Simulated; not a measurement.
## Si$_{3}$H$_{6}$OF$_{2}$: molecular dynamics (part 1 of 4)

Si$_{3}$H$_{6}$OF$_{2}$, computed with RHF/6-31G.

It belongs to a series of runs on one base structure; here: dynamics from the start. Figures and captions count atoms from 1; the log counts them from 0 in places.

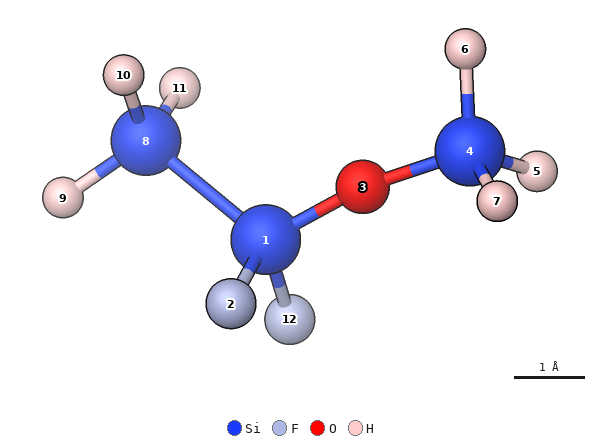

Figure 1. The structure as given in the input (ball-and-stick view, seen at a tilt; atoms are numbered from 1 in the order of the input).

**Input**
```yaml
crystal:
  periodic: [false, false, false]
  atoms:
    - { symbol: Si, position_ang: [-0.307928, -0.188087, -0.024416] }
    - { symbol: F, position_ang: [-0.364362, -0.242872, 1.641695] }
    - { symbol: O, position_ang: [1.185686, -0.643304, -0.504451] }
    - { symbol: Si, position_ang: [2.676917, -1.357049, -0.847339] }
    - { symbol: H, position_ang: [2.477283, -2.415655, -1.871273] }
    - { symbol: H, position_ang: [3.579053, -0.298425, -1.373796] }
    - { symbol: H, position_ang: [3.239543, -1.938776, 0.399003] }
    - { symbol: Si, position_ang: [-0.996518, 1.907316, -0.807705] }
    - { symbol: H, position_ang: [-2.370343, 2.183211, -0.313918] }
    - { symbol: H, position_ang: [-0.043435, 2.929185, -0.299324] }
    - { symbol: H, position_ang: [-0.971505, 1.878677, -2.294223] }
    - { symbol: F, position_ang: [-1.389391, -1.373921, -0.478652] }
basis:
  gaussian: { orbitals: "6-31G" }
hamiltonian:
  xc: hf
md:
  timestep: 0.5
  n_steps: 166
  ensemble: nve
  temperature: 500.0
  initial_velocities: maxwell_boltzmann
  seed: 77715
```

Command:
```bash
dft run input.yaml --threads 1 --pin off --max-ram 2048MiB --backend cpu --events-out ev --progress --plain --runs-dir out
```

**Log**
```
Engine: dft, aarch64-unknown-linux-gnu
Functional definition: HF
  exchange = exact_x
  correlation = 0
922 factors; integrals over basis functions are off by at most 1.7e-4 eV
mean field evaluation 1: about -31124.3971 eV, gradient 4.5e1 eV
mean field evaluation 2: about -31124.5969 eV, gradient 4.5e1 eV
mean field evaluation 4: about -31128.7361 eV, gradient 2.6e0 eV
mean field evaluation 8: about -31128.7839 eV, gradient 5.7e-2 eV
mean field -31128.78396412 eV, -1143.9617108339 hartree, gradient 5.0e-5 eV, S^2 0.000000; 0 other end points of the search recorded, 0 dependent functions left out
the calculation of the forces begins
reference -31128.78396412 eV, -1143.9617108339 hartree; 37, 37 occupied and 41, 41 virtual orbitals, 922 factors
md step     0: t =     0.00 fs  T =   500.0 K  F+E_penalty+E_count = -31128.78396412 eV  E_kin = 0.646300 eV  conserved = -31128.13766413 eV  (33 SCF iters)
these checks for a lower state are left out or cut short: starts, cluster_reference, orbital_swaps, neighbouring_geometries, increment
922 factors; integrals over basis functions are off by at most 1.7e-4 eV
mean field evaluation 16: about -31128.7795 eV, gradient 2.3e-3 eV
mean field -31128.77952653 eV, -1143.9615477553 hartree, gradient 7.9e-6 eV, S^2 0.000000; 0 other end points of the search recorded, 0 dependent functions left out
the calculation of the forces begins
reference -31128.77952653 eV, -1143.9615477553 hartree; 37, 37 occupied and 41, 41 virtual orbitals, 922 factors
md step     1: t =     0.50 fs  T =   496.6 K  F+E_penalty+E_count = -31128.77952653 eV  E_kin = 0.641900 eV  conserved = -31128.13762682 eV  (36 SCF iters)
[... from here on the SCF iterations and repeated set-up lines of each step are left out, up to the last step ...]
md step     2: t =     1.00 fs  T =   486.9 K  F+E_penalty+E_count = -31128.76685091 eV  E_kin = 0.629315 eV  conserved = -31128.13753596 eV  (35 SCF iters)
md step     3: t =     1.50 fs  T =   471.9 K  F+E_penalty+E_count = -31128.74734715 eV  E_kin = 0.609939 eV  conserved = -31128.13740812 eV  (36 SCF iters)
md step     4: t =     2.00 fs  T =   453.2 K  F+E_penalty+E_count = -31128.72301154 eV  E_kin = 0.585746 eV  conserved = -31128.13726538 eV  (35 SCF iters)
md step     5: t =     2.50 fs  T =   432.4 K  F+E_penalty+E_count = -31128.69609365 eV  E_kin = 0.558965 eV  conserved = -31128.13712842 eV  (37 SCF iters)
md step     6: t =     3.00 fs  T =   411.4 K  F+E_penalty+E_count = -31128.66876443 eV  E_kin = 0.531749 eV  conserved = -31128.13701494 eV  (36 SCF iters)
md step     7: t =     3.50 fs  T =   391.4 K  F+E_penalty+E_count = -31128.64283256 eV  E_kin = 0.505896 eV  conserved = -31128.13693694 eV  (37 SCF iters)
md step     8: t =     4.00 fs  T =   373.4 K  F+E_penalty+E_count = -31128.61955181 eV  E_kin = 0.482652 eV  conserved = -31128.13689965 eV  (36 SCF iters)
md step     9: t =     4.50 fs  T =   357.9 K  F+E_penalty+E_count = -31128.59953768 eV  E_kin = 0.462638 eV  conserved = -31128.13690014 eV  (36 SCF iters)
md step    10: t =     5.00 fs  T =   344.9 K  F+E_penalty+E_count = -31128.58279809 eV  E_kin = 0.445867 eV  conserved = -31128.13693156 eV  (37 SCF iters)
md step    11: t =     5.50 fs  T =   334.1 K  F+E_penalty+E_count = -31128.56884749 eV  E_kin = 0.431865 eV  conserved = -31128.13698292 eV  (36 SCF iters)
md step    12: t =     6.00 fs  T =   324.8 K  F+E_penalty+E_count = -31128.55688138 eV  E_kin = 0.419840 eV  conserved = -31128.13704159 eV  (36 SCF iters)
md step    13: t =     6.50 fs  T =   316.3 K  F+E_penalty+E_count = -31128.54597659 eV  E_kin = 0.408881 eV  conserved = -31128.13709514 eV  (36 SCF iters)
md step    14: t =     7.00 fs  T =   308.0 K  F+E_penalty+E_count = -31128.53529184 eV  E_kin = 0.398160 eV  conserved = -31128.13713225 eV  (35 SCF iters)
md step    15: t =     7.50 fs  T =   299.5 K  F+E_penalty+E_count = -31128.52425150 eV  E_kin = 0.387108 eV  conserved = -31128.13714335 eV  (35 SCF iters)
md step    16: t =     8.00 fs  T =   290.6 K  F+E_penalty+E_count = -31128.51269794 eV  E_kin = 0.375576 eV  conserved = -31128.13712180 eV  (35 SCF iters)
md step    17: t =     8.50 fs  T =   281.5 K  F+E_penalty+E_count = -31128.50099346 eV  E_kin = 0.363928 eV  conserved = -31128.13706558 eV  (35 SCF iters)
md step    18: t =     9.00 fs  T =   273.1 K  F+E_penalty+E_count = -31128.49004519 eV  E_kin = 0.353065 eV  conserved = -31128.13697976 eV  (57 SCF iters)
md step    19: t =     9.50 fs  T =   266.4 K  F+E_penalty+E_count = -31128.48122011 eV  E_kin = 0.344343 eV  conserved = -31128.13687683 eV  (35 SCF iters)
md step    20: t =    10.00 fs  T =   262.5 K  F+E_penalty+E_count = -31128.47613409 eV  E_kin = 0.339356 eV  conserved = -31128.13677843 eV  (36 SCF iters)
md step    21: t =    10.50 fs  T =   262.7 K  F+E_penalty+E_count = -31128.47631729 eV  E_kin = 0.339608 eV  conserved = -31128.13670952 eV  (36 SCF iters)
md step    22: t =    11.00 fs  T =   267.8 K  F+E_penalty+E_count = -31128.48282243 eV  E_kin = 0.346129 eV  conserved = -31128.13669368 eV  (36 SCF iters)
md step    23: t =    11.50 fs  T =   277.8 K  F+E_penalty+E_count = -31128.49587031 eV  E_kin = 0.359126 eV  conserved = -31128.13674395 eV  (37 SCF iters)
md step    24: t =    12.00 fs  T =   292.3 K  F+E_penalty+E_count = -31128.51465506 eV  E_kin = 0.377797 eV  conserved = -31128.13685780 eV  (37 SCF iters)
md step    25: t =    12.50 fs  T =   309.7 K  F+E_penalty+E_count = -31128.53739051 eV  E_kin = 0.400374 eV  conserved = -31128.13701678 eV  (37 SCF iters)
md step    26: t =    13.00 fs  T =   328.3 K  F+E_penalty+E_count = -31128.56160420 eV  E_kin = 0.424414 eV  conserved = -31128.13719005 eV  (36 SCF iters)
md step    27: t =    13.50 fs  T =   346.0 K  F+E_penalty+E_count = -31128.58460781 eV  E_kin = 0.447264 eV  conserved = -31128.13734413 eV  (37 SCF iters)
md step    28: t =    14.00 fs  T =   360.9 K  F+E_penalty+E_count = -31128.60401150 eV  E_kin = 0.466559 eV  conserved = -31128.13745240 eV  (36 SCF iters)
md step    29: t =    14.50 fs  T =   371.8 K  F+E_penalty+E_count = -31128.61814712 eV  E_kin = 0.480648 eV  conserved = -31128.13749881 eV  (36 SCF iters)
md step    30: t =    15.00 fs  T =   378.2 K  F+E_penalty+E_count = -31128.62631633 eV  E_kin = 0.488835 eV  conserved = -31128.13748138 eV  (37 SCF iters)
md step    31: t =    15.50 fs  T =   380.2 K  F+E_penalty+E_count = -31128.62882534 eV  E_kin = 0.491415 eV  conserved = -31128.13741035 eV  (37 SCF iters)
md step    32: t =    16.00 fs  T =   378.7 K  F+E_penalty+E_count = -31128.62682902 eV  E_kin = 0.489525 eV  conserved = -31128.13730372 eV  (36 SCF iters)
md step    33: t =    16.50 fs  T =   375.1 K  F+E_penalty+E_count = -31128.62204215 eV  E_kin = 0.484858 eV  conserved = -31128.13718464 eV  (37 SCF iters)
md step    34: t =    17.00 fs  T =   370.8 K  F+E_penalty+E_count = -31128.61638131 eV  E_kin = 0.479307 eV  conserved = -31128.13707478 eV  (37 SCF iters)
md step    35: t =    17.50 fs  T =   367.2 K  F+E_penalty+E_count = -31128.61161570 eV  E_kin = 0.474623 eV  conserved = -31128.13699229 eV  (37 SCF iters)
md step    36: t =    18.00 fs  T =   365.3 K  F+E_penalty+E_count = -31128.60907968 eV  E_kin = 0.472132 eV  conserved = -31128.13694810 eV  (37 SCF iters)
md step    37: t =    18.50 fs  T =   365.6 K  F+E_penalty+E_count = -31128.60949290 eV  E_kin = 0.472547 eV  conserved = -31128.13694609 eV  (37 SCF iters)
md step    38: t =    19.00 fs  T =   368.2 K  F+E_penalty+E_count = -31128.61289935 eV  E_kin = 0.475916 eV  conserved = -31128.13698315 eV  (36 SCF iters)
md step    39: t =    19.50 fs  T =   372.6 K  F+E_penalty+E_count = -31128.61871767 eV  E_kin = 0.481668 eV  conserved = -31128.13704998 eV  (36 SCF iters)
md step    40: t =    20.00 fs  T =   378.1 K  F+E_penalty+E_count = -31128.62587824 eV  E_kin = 0.488743 eV  conserved = -31128.13713526 eV  (36 SCF iters)
md step    41: t =    20.50 fs  T =   383.6 K  F+E_penalty+E_count = -31128.63300587 eV  E_kin = 0.495780 eV  conserved = -31128.13722627 eV  (37 SCF iters)
md step    42: t =    21.00 fs  T =   387.8 K  F+E_penalty+E_count = -31128.63862252 eV  E_kin = 0.501311 eV  conserved = -31128.13731108 eV  (36 SCF iters)
md step    43: t =    21.50 fs  T =   389.9 K  F+E_penalty+E_count = -31128.64134521 eV  E_kin = 0.503967 eV  conserved = -31128.13737791 eV  (37 SCF iters)
md step    44: t =    22.00 fs  T =   388.9 K  F+E_penalty+E_count = -31128.64007294 eV  E_kin = 0.502657 eV  conserved = -31128.13741634 eV  (37 SCF iters)
md step    45: t =    22.50 fs  T =   384.3 K  F+E_penalty+E_count = -31128.63415569 eV  E_kin = 0.496736 eV  conserved = -31128.13741922 eV  (36 SCF iters)
md step    46: t =    23.00 fs  T =   376.1 K  F+E_penalty+E_count = -31128.62352851 eV  E_kin = 0.486149 eV  conserved = -31128.13737990 eV  (36 SCF iters)
md step    47: t =    23.50 fs  T =   364.8 K  F+E_penalty+E_count = -31128.60880109 eV  E_kin = 0.471503 eV  conserved = -31128.13729777 eV  (37 SCF iters)
md step    48: t =    24.00 fs  T =   351.3 K  F+E_penalty+E_count = -31128.59125641 eV  E_kin = 0.454076 eV  conserved = -31128.13718045 eV  (37 SCF iters)
md step    49: t =    24.50 fs  T =   337.1 K  F+E_penalty+E_count = -31128.57272437 eV  E_kin = 0.435679 eV  conserved = -31128.13704508 eV  (36 SCF iters)
md step    50: t =    25.00 fs  T =   323.7 K  F+E_penalty+E_count = -31128.55531037 eV  E_kin = 0.418394 eV  conserved = -31128.13691623 eV  (58 SCF iters)
md step    51: t =    25.50 fs  T =   312.7 K  F+E_penalty+E_count = -31128.54100538 eV  E_kin = 0.404183 eV  conserved = -31128.13682198 eV  (37 SCF iters)
md step    52: t =    26.00 fs  T =   305.2 K  F+E_penalty+E_count = -31128.53125410 eV  E_kin = 0.394469 eV  conserved = -31128.13678529 eV  (37 SCF iters)
md step    53: t =    26.50 fs  T =   301.6 K  F+E_penalty+E_count = -31128.52660486 eV  E_kin = 0.389789 eV  conserved = -31128.13681548 eV  (37 SCF iters)
md step    54: t =    27.00 fs  T =   301.5 K  F+E_penalty+E_count = -31128.52656425 eV  E_kin = 0.389659 eV  conserved = -31128.13690524 eV  (36 SCF iters)
md step    55: t =    27.50 fs  T =   303.8 K  F+E_penalty+E_count = -31128.52971562 eV  E_kin = 0.392685 eV  conserved = -31128.13703037 eV  (37 SCF iters)
md step    56: t =    28.00 fs  T =   307.1 K  F+E_penalty+E_count = -31128.53408217 eV  E_kin = 0.396923 eV  conserved = -31128.13715947 eV  (36 SCF iters)
md step    57: t =    28.50 fs  T =   309.7 K  F+E_penalty+E_count = -31128.53761623 eV  E_kin = 0.400355 eV  conserved = -31128.13726121 eV  (37 SCF iters)
md step    58: t =    29.00 fs  T =   310.5 K  F+E_penalty+E_count = -31128.53867891 eV  E_kin = 0.401364 eV  conserved = -31128.13731471 eV  (36 SCF iters)
md step    59: t =    29.50 fs  T =   308.7 K  F+E_penalty+E_count = -31128.53637694 eV  E_kin = 0.399065 eV  conserved = -31128.13731192 eV  (35 SCF iters)
md step    60: t =    30.00 fs  T =   304.4 K  F+E_penalty+E_count = -31128.53069651 eV  E_kin = 0.393439 eV  conserved = -31128.13725780 eV  (35 SCF iters)
md step    61: t =    30.50 fs  T =   298.1 K  F+E_penalty+E_count = -31128.52243028 eV  E_kin = 0.385262 eV  conserved = -31128.13716786 eV  (35 SCF iters)
md step    62: t =    31.00 fs  T =   290.8 K  F+E_penalty+E_count = -31128.51294291 eV  E_kin = 0.375880 eV  conserved = -31128.13706336 eV  (36 SCF iters)
md step    63: t =    31.50 fs  T =   283.8 K  F+E_penalty+E_count = -31128.50384712 eV  E_kin = 0.366881 eV  conserved = -31128.13696567 eV  (36 SCF iters)
md step    64: t =    32.00 fs  T =   278.3 K  F+E_penalty+E_count = -31128.49666845 eV  E_kin = 0.359776 eV  conserved = -31128.13689257 eV  (36 SCF iters)
md step    65: t =    32.50 fs  T =   275.2 K  F+E_penalty+E_count = -31128.49256253 eV  E_kin = 0.355707 eV  conserved = -31128.13685553 eV  (36 SCF iters)
md step    66: t =    33.00 fs  T =   274.9 K  F+E_penalty+E_count = -31128.49213024 eV  E_kin = 0.355272 eV  conserved = -31128.13685833 eV  (36 SCF iters)
md step    67: t =    33.50 fs  T =   277.3 K  F+E_penalty+E_count = -31128.49535084 eV  E_kin = 0.358453 eV  conserved = -31128.13689801 eV  (37 SCF iters)
md step    68: t =    34.00 fs  T =   282.1 K  F+E_penalty+E_count = -31128.50162496 eV  E_kin = 0.364659 eV  conserved = -31128.13696592 eV  (37 SCF iters)
md step    69: t =    34.50 fs  T =   288.5 K  F+E_penalty+E_count = -31128.50990513 eV  E_kin = 0.372854 eV  conserved = -31128.13705101 eV  (37 SCF iters)
md step    70: t =    35.00 fs  T =   295.3 K  F+E_penalty+E_count = -31128.51887562 eV  E_kin = 0.381735 eV  conserved = -31128.13714077 eV  (37 SCF iters)
md step    71: t =    35.50 fs  T =   301.7 K  F+E_penalty+E_count = -31128.52715143 eV  E_kin = 0.389930 eV  conserved = -31128.13722106 eV  (37 SCF iters)
md step    72: t =    36.00 fs  T =   306.5 K  F+E_penalty+E_count = -31128.53348079 eV  E_kin = 0.396198 eV  conserved = -31128.13728270 eV  (37 SCF iters)
md step    73: t =    36.50 fs  T =   309.1 K  F+E_penalty+E_count = -31128.53691669 eV  E_kin = 0.399601 eV  conserved = -31128.13731553 eV  (36 SCF iters)
md step    74: t =    37.00 fs  T =   309.2 K  F+E_penalty+E_count = -31128.53697025 eV  E_kin = 0.399657 eV  conserved = -31128.13731329 eV  (37 SCF iters)
md step    75: t =    37.50 fs  T =   306.7 K  F+E_penalty+E_count = -31128.53371431 eV  E_kin = 0.396442 eV  conserved = -31128.13727265 eV  (36 SCF iters)
md step    76: t =    38.00 fs  T =   302.2 K  F+E_penalty+E_count = -31128.52782541 eV  E_kin = 0.390629 eV  conserved = -31128.13719616 eV  (36 SCF iters)
md step    77: t =    38.50 fs  T =   296.6 K  F+E_penalty+E_count = -31128.52053101 eV  E_kin = 0.383437 eV  conserved = -31128.13709445 eV  (37 SCF iters)
md step    78: t =    39.00 fs  T =   291.2 K  F+E_penalty+E_count = -31128.51343774 eV  E_kin = 0.376452 eV  conserved = -31128.13698604 eV  (37 SCF iters)
md step    79: t =    39.50 fs  T =   287.3 K  F+E_penalty+E_count = -31128.50824087 eV  E_kin = 0.371346 eV  conserved = -31128.13689448 eV  (36 SCF iters)
md step    80: t =    40.00 fs  T =   285.9 K  F+E_penalty+E_count = -31128.50635628 eV  E_kin = 0.369513 eV  conserved = -31128.13684326 eV  (37 SCF iters)
md step    81: t =    40.50 fs  T =   287.6 K  F+E_penalty+E_count = -31128.50855916 eV  E_kin = 0.371710 eV  conserved = -31128.13684932 eV  (37 SCF iters)
md step    82: t =    41.00 fs  T =   292.3 K  F+E_penalty+E_count = -31128.51473625 eV  E_kin = 0.377821 eV  conserved = -31128.13691571 eV  (58 SCF iters)
md step    83: t =    41.50 fs  T =   299.3 K  F+E_penalty+E_count = -31128.52384656 eV  E_kin = 0.386817 eV  conserved = -31128.13702946 eV  (36 SCF iters)
md step    84: t =    42.00 fs  T =   307.1 K  F+E_penalty+E_count = -31128.53412180 eV  E_kin = 0.396956 eV  conserved = -31128.13716575 eV  (36 SCF iters)
md step    85: t =    42.50 fs  T =   314.2 K  F+E_penalty+E_count = -31128.54345540 eV  E_kin = 0.406162 eV  conserved = -31128.13729378 eV  (36 SCF iters)
md step    86: t =    43.00 fs  T =   319.1 K  F+E_penalty+E_count = -31128.54987510 eV  E_kin = 0.412489 eV  conserved = -31128.13738656 eV  (36 SCF iters)
md step    87: t =    43.50 fs  T =   320.7 K  F+E_penalty+E_count = -31128.55196561 eV  E_kin = 0.414539 eV  conserved = -31128.13742632 eV  (36 SCF iters)
md step    88: t =    44.00 fs  T =   318.5 K  F+E_penalty+E_count = -31128.54914400 eV  E_kin = 0.411736 eV  conserved = -31128.13740815 eV  (37 SCF iters)
md step    89: t =    44.50 fs  T =   312.9 K  F+E_penalty+E_count = -31128.54173626 eV  E_kin = 0.404397 eV  conserved = -31128.13733953 eV  (37 SCF iters)
md step    90: t =    45.00 fs  T =   304.5 K  F+E_penalty+E_count = -31128.53086189 eV  E_kin = 0.393624 eV  conserved = -31128.13723762 eV  (36 SCF iters)
md step    91: t =    45.50 fs  T =   294.8 K  F+E_penalty+E_count = -31128.51817099 eV  E_kin = 0.381048 eV  conserved = -31128.13712335 eV  (36 SCF iters)
md step    92: t =    46.00 fs  T =   285.1 K  F+E_penalty+E_count = -31128.50550833 eV  E_kin = 0.368490 eV  conserved = -31128.13701869 eV  (36 SCF iters)
md step    93: t =    46.50 fs  T =   276.7 K  F+E_penalty+E_count = -31128.49457117 eV  E_kin = 0.357631 eV  conserved = -31128.13694058 eV  (37 SCF iters)
md step    94: t =    47.00 fs  T =   270.6 K  F+E_penalty+E_count = -31128.48663323 eV  E_kin = 0.349733 eV  conserved = -31128.13690003 eV  (36 SCF iters)
md step    95: t =    47.50 fs  T =   267.3 K  F+E_penalty+E_count = -31128.48237093 eV  E_kin = 0.345472 eV  conserved = -31128.13689933 eV  (37 SCF iters)
md step    96: t =    48.00 fs  T =   266.8 K  F+E_penalty+E_count = -31128.48181540 eV  E_kin = 0.344880 eV  conserved = -31128.13693541 eV  (37 SCF iters)
md step    97: t =    48.50 fs  T =   268.8 K  F+E_penalty+E_count = -31128.48440815 eV  E_kin = 0.347409 eV  conserved = -31128.13699888 eV  (37 SCF iters)
md step    98: t =    49.00 fs  T =   272.4 K  F+E_penalty+E_count = -31128.48913958 eV  E_kin = 0.352060 eV  conserved = -31128.13707918 eV  (36 SCF iters)
md step    99: t =    49.50 fs  T =   276.6 K  F+E_penalty+E_count = -31128.49472163 eV  E_kin = 0.357557 eV  conserved = -31128.13716451 eV  (36 SCF iters)
```

The run behind this (12 atoms in its input) took 6.5 min (wall time) on one thread of Arm Neoverse V1, with a peak memory of 0.16 GiB. The host was shared, and the program was a development build.
